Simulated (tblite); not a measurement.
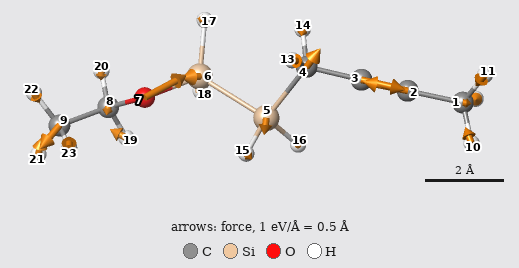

Starting geometry of C6H14OSi2 with the computed forces as orange arrows. The picture is a ball-and-stick view, seen at a tilt.

Method: tblite 0.8.0, GFN2-xTB geometry optimisation, gas phase. 

Is this structure relaxed? If not, where do the atoms go?

It isn't relaxed: the largest force vector, on the O atom, is 2.82 eV/Å. The final displacements have little in common with the starting forces (cosine between the two patterns 0.18). The energy falls by 22.6 kcal/mol in 168 geometry steps. The atom that moves furthest after the best rigid fit is an H atom (1.98 Å). Largest moves by element: H 1.98 Å, O 1.17 Å, C 0.75 Å, Si 0.50 Å. Among the contacts that change: O–Si 1.718 → 1.622 Å, Si–Si 2.231 → 2.295 Å, C–Si 1.865 → 1.914 Å, C–H 1.119 → 1.087 Å. Bond angles that change, for instance: Si–O–C 106.1° → 129.1°, Si–Si–H 105.9° → 117.9°, Si–Si–O 106.6° → 99.3°. Among other motions, groups turn about C–O by about 105°, Si–Si by about 75°, O–Si by about 40°. The run took 3.3 s on 1 thread of Arm Neoverse N1 (shared host).
